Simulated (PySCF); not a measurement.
Run report: C4H14N2Si3, NMR shielding calculation

The run: NMR shielding calculation of C4H14N2Si3, SMILES C[SiH2]N([SiH3])[SiH2]CCC#N. Method and program: GIAO PBE0/pcSseg-1 NMR shielding, non-relativistic, gas phase (PySCF 2.14.0).

The geometry comes from this level: GFN2-xTB. Figures and captions count atoms from 1; the log counts them from 0 in places.

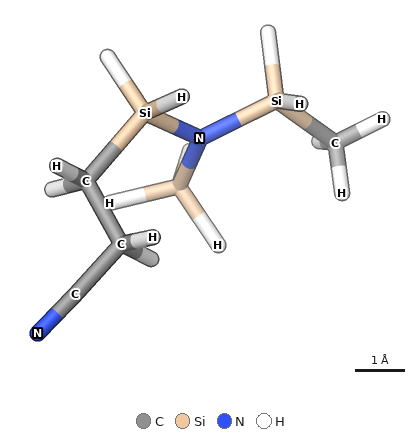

Fig. 1: The input geometry (stick view, seen at a tilt). Bond lengths as drawn: C–C 1.44 to 1.53 Å, C–H 1.09 Å, C–N 1.14 Å, C–Si 1.89 to 1.90 Å, H–Si 1.46 to 1.47 Å and N–Si 1.74 to 1.75 Å.

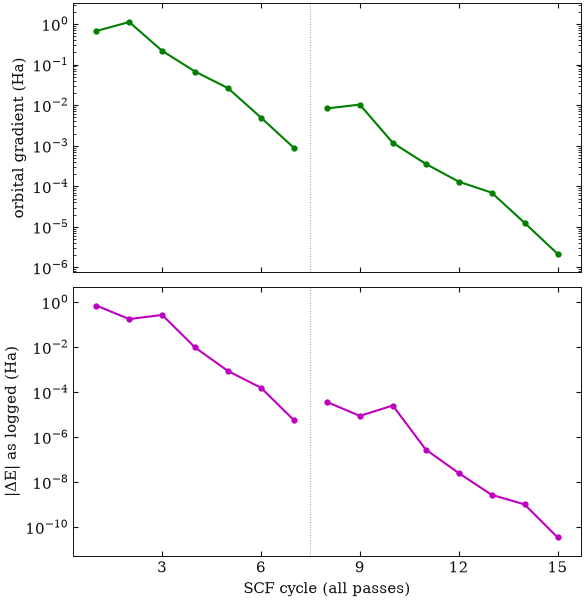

Fig. 2: Convergence of the self-consistent field: orbital gradient and size of the energy change against the SCF cycle. The dotted line marks the change from a coarse to the final integration grid. The first 7 cycles use a coarse grid, the final grid takes over at cycle 8, and the field converges after 15 cycles in all.

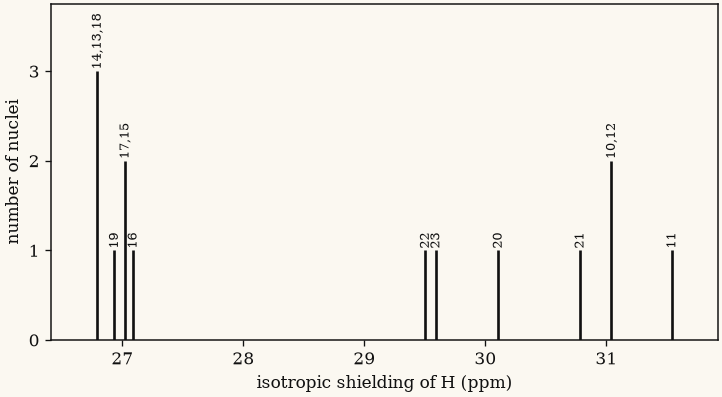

Fig. 3: Isotropic shieldings of the hydrogen nuclei in this fixed geometry, labelled by atom number; shielding grows to the right, so chemical shift grows to the left. The least shielded is H14 (26.8 ppm), the most shielded H11 (31.5 ppm).

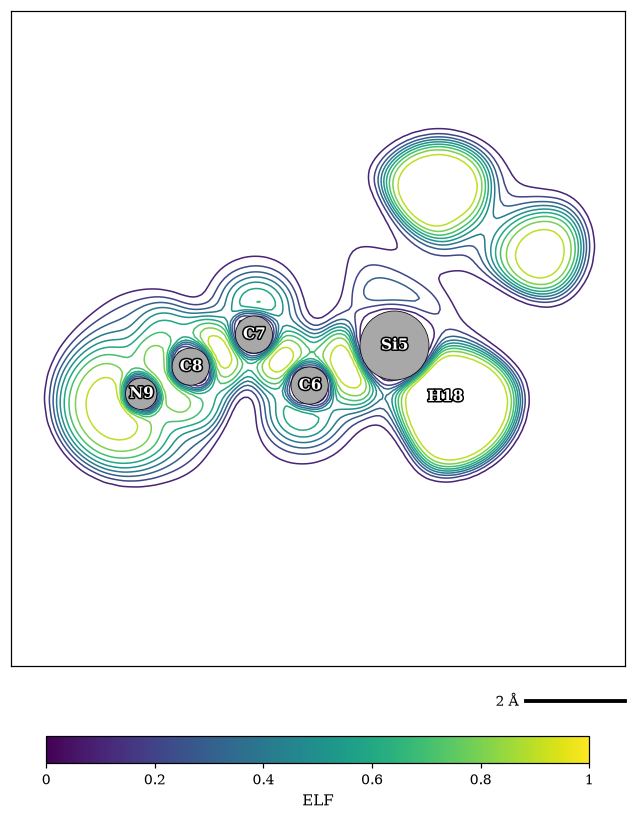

Fig. 4: Electron localisation function on the plane of atoms Si5, C6 and C7. Grey discs, where drawn, cover atomic cores. Atoms in the plane: Si, C, N and H. C–N (1.14 Å): the ELF peaks at about 0.85 between the atoms (a multiple bond by its length, whose ELF region spreads away from the axis). C–C (1.44 Å): the ELF peaks at about 0.95 between the atoms (a covalent bond). C–Si (1.90 Å): the ELF peaks at about 0.95 between the atoms (localised, shared-pair bonding). C–C (1.53 Å): the ELF peaks at about 0.95 between the atoms, which marks a shared electron pair. Si–H (1.47 Å): the ELF climbs to about 1 towards the hydrogen, as it does in any bond to H.

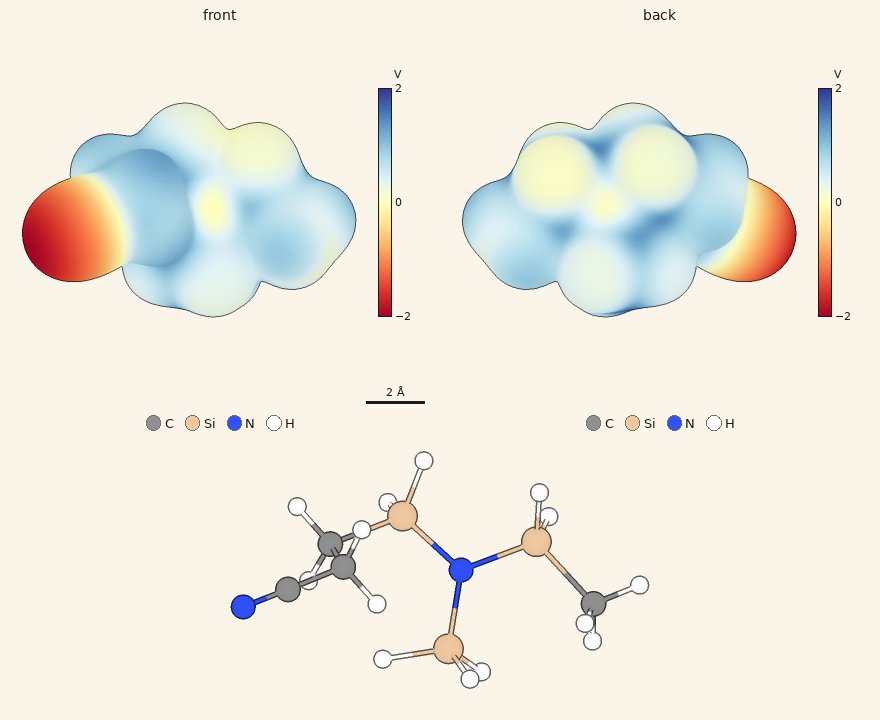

Fig. 5: The molecular electrostatic potential painted on the density surface at 0.002 e/bohr³, seen at a tilt and from behind; the colour scale runs from red (negative) to blue (positive). The bare structure is drawn below in the same view. A positive charge is drawn to the negative regions and a negative charge to the positive ones. Its dipole moment is 4.27 D.

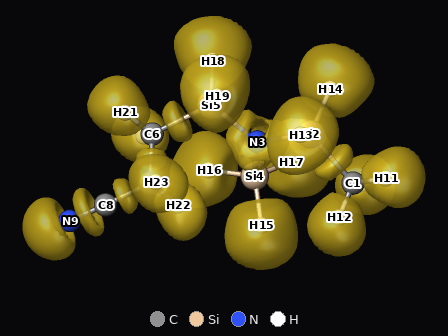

Fig. 6: Isosurface of the ELF at 0.8 (yellow), seen at a tilt. Core shells and regions of very low density are left out. Along the contacts the grid gives the following. C–N (1.14 Å): the ELF peaks at about 0.85 between the atoms (a double or triple bond). C–C (1.44 Å): the ELF peaks at about 0.95 between the atoms (a shared electron pair).

The input and output of the run follow.

### Input
```
{"job": {"kind": "nmr", "xc": "PBE0", "basis": "pcSseg-1"}, "charge": 0, "multiplicity": 1}
C     -3.231988     1.175369     0.629657
Si    -2.170385    -0.343733     1.001571
N     -0.738467    -0.382372    -0.008938
Si    -0.718429     0.518282    -1.509934
Si     0.467552    -1.573209     0.389347
C      2.203960    -0.986651    -0.118144
C      2.509851     0.424163     0.390615
C      3.813374     0.847780    -0.046957
N      4.853856     1.152755    -0.411644
H     -3.589639     1.177664    -0.394837
H     -4.100104     1.188774     1.281105
H     -2.685102     2.098957     0.790924
H     -1.711749    -0.301547     2.393865
H     -2.935460    -1.575486     0.764230
H     -0.679809     1.945925    -1.173801
H      0.475646     0.144620    -2.263527
H     -1.910209     0.205003    -2.300242
H      0.185550    -2.850904    -0.274894
H      0.448471    -1.729088     1.847048
H      2.318654    -1.007359    -1.201677
H      2.944116    -1.680552     0.281814
H      1.765735     1.128114     0.006858
H      2.479825     0.450477     1.483512
```

The first line tells a small driver script what to run in PySCF; the rest is the geometry in Å.

Run as:
```bash
OMP_NUM_THREADS=1 python <driver script> task.json out
```

### What the program printed
```
coarse grid: 20024 points
cycle   1  E = -1137.9777717271  dE =  7.044e-01  |g| = 6.721e-01  |ddm| = 4.344e+00
cycle   2  E = -1137.8017202984  dE =  1.761e-01  |g| = 1.120e+00  |ddm| = 1.507e+00
cycle   3  E = -1138.0714086251  dE = -2.697e-01  |g| = 2.183e-01  |ddm| = 1.026e+00
cycle   4  E = -1138.0810179861  dE = -9.609e-03  |g| = 6.732e-02  |ddm| = 1.794e-01
cycle   5  E = -1138.0818782050  dE = -8.602e-04  |g| = 2.622e-02  |ddm| = 7.843e-02
cycle   6  E = -1138.0820342546  dE = -1.560e-04  |g| = 4.933e-03  |ddm| = 2.714e-02
cycle   7  E = -1138.0820398884  dE = -5.634e-06  |g| = 8.852e-04  |ddm| = 4.937e-03
final grid: 177808 points
cycle   8  E = -1138.1303306304  dE = -3.640e-05  |g| = 8.303e-03  |ddm| = 3.037e-02
cycle   9  E = -1138.1303218862  dE =  8.744e-06  |g| = 1.034e-02  |ddm| = 1.576e-02
cycle  10  E = -1138.1303471603  dE = -2.527e-05  |g| = 1.181e-03  |ddm| = 9.004e-03
cycle  11  E = -1138.1303474404  dE = -2.800e-07  |g| = 3.578e-04  |ddm| = 1.265e-03
cycle  12  E = -1138.1303474656  dE = -2.525e-08  |g| = 1.305e-04  |ddm| = 3.655e-04
cycle  13  E = -1138.1303474683  dE = -2.707e-09  |g| = 6.994e-05  |ddm| = 1.400e-04
cycle  14  E = -1138.1303474693  dE = -1.021e-09  |g| = 1.259e-05  |ddm| = 5.415e-05
cycle  15  E = -1138.1303474694  dE = -3.502e-11  |g| = 2.174e-06  |ddm| = 1.136e-05
converged SCF energy = -1138.1303474694

GIAO shielding tensors (ppm)
atom      isotropic    diamagn.    paramagn.     s11        s22        s33       span
  0 C      191.674     254.818     -63.145    185.682    190.606    198.732     13.050
  1 Si     373.298     881.524    -508.226    325.277    367.210    427.407    102.131
  2 N      275.193     335.672     -60.479    265.898    271.859    287.821     21.923
  3 Si     409.914     882.554    -472.640    373.930    391.490    464.322     90.392
  4 Si     374.848     882.026    -507.178    328.286    369.469    426.788     98.502
  5 C      172.874     256.244     -83.370    159.057    172.118    187.446     28.389
  6 C      174.422     247.663     -73.241    164.011    173.572    185.683     21.672
  7 C       61.437     257.597    -196.159    -60.627    -50.476    295.415    356.042
  8 N      -30.290     338.993    -369.283   -198.729   -187.197    295.055    493.784
  9 H       31.022      30.686       0.336     26.225     29.785     37.055     10.830
 10 H       31.542      27.041       4.500     27.062     27.605     39.958     12.896
 11 H       31.062      32.496      -1.434     26.501     29.447     37.239     10.739
 12 H       26.792      30.824      -4.032     22.719     26.246     31.410      8.691
 13 H       26.764      29.517      -2.753     22.490     25.372     32.429      9.940
 14 H       27.035      32.422      -5.387     23.923     25.132     32.049      8.126
 15 H       27.089      32.482      -5.393     22.807     27.668     30.791      7.984
 16 H       27.010      31.044      -4.033     23.339     25.001     32.691      9.353
 17 H       26.823      30.151      -3.328     22.552     25.194     32.724     10.172
 18 H       26.935      31.163      -4.228     22.832     26.480     31.492      8.660
 19 H       30.106      33.654      -3.547     26.807     28.705     34.807      8.000
 20 H       30.782      30.526       0.257     26.174     28.885     37.288     11.114
 21 H       29.504      33.123      -3.619     23.254     30.291     34.967     11.713
 22 H       29.591      29.105       0.486     24.008     29.611     35.153     11.145
```

### Results in brief

| quantity | value |
| --- | --- |
| outcome | converged |
| total energy | −1138.130347 hartree |
| HOMO | −7.67 eV |
| LUMO | −0.12 eV |
| dipole moment | 4.27 D |
| isotropic shielding, C | 61.4 to 191.7 ppm |
| isotropic shielding, Si | 373.3 to 409.9 ppm |
| isotropic shielding, N | −30.3 to 275.2 ppm |
| isotropic shielding, H | 26.8 to 31.5 ppm |
| hardware | 1 CPU thread, shared host |
| wall time | 2 min |
| peak memory | 1.1 GiB |

Hardware used: one thread of Intel Xeon. The machine was shared with other jobs.
